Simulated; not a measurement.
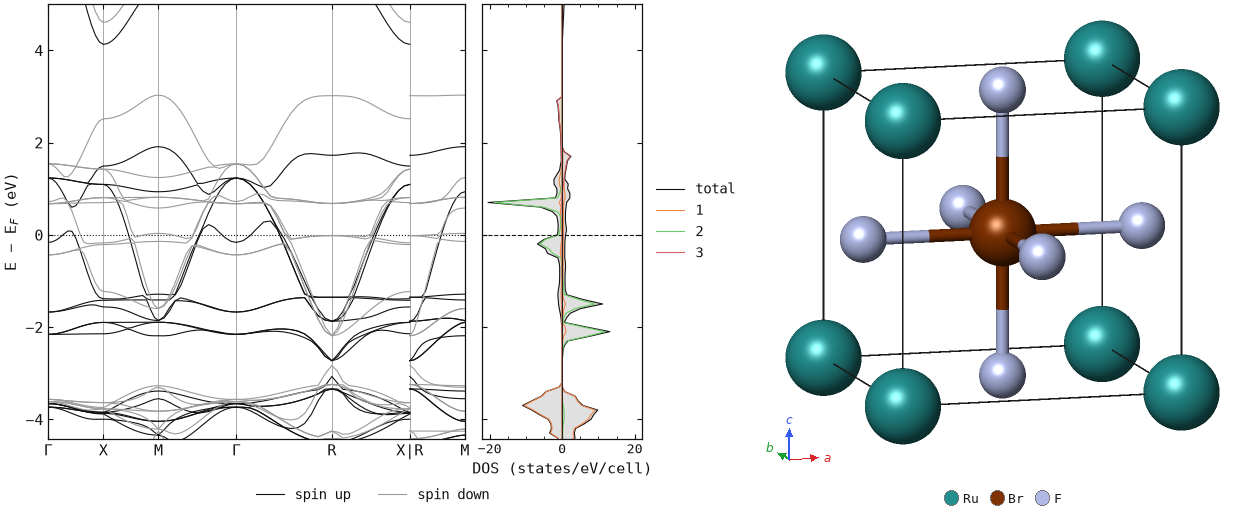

Band structure and density of states, beside the structure. Energies are counted from the Fermi level. The partial curves are projected on Löwdin-orthogonalised atomic shells. Spin-down states are drawn negative.

The material is RuBrF₃, space group Pm-3m, 5 atoms in the cell.

Computed with an electronic-structure code: DFT PBE, scalar-relativistic, plane waves, PAW, spin-polarised, 8×8×8 k mesh.

Assign each number in the legend. The candidates: F 2p, Ru 4d, Ru 5s.

Answer. 1 is F 2p; 2 is Ru 4d; 3 is Ru 5s.

Metal, semiconductor or insulator?

Answer. A metal: bands cross the Fermi level along this path.

The structure is an invented one, so it need not be a known or stable phase.

Run time: the run behind this (2 SCF iterations) took 1.8 min (wall time) on one thread of Intel Xeon at 2.5 GHz (Skylake/Cascade Lake). Shared host; development build.
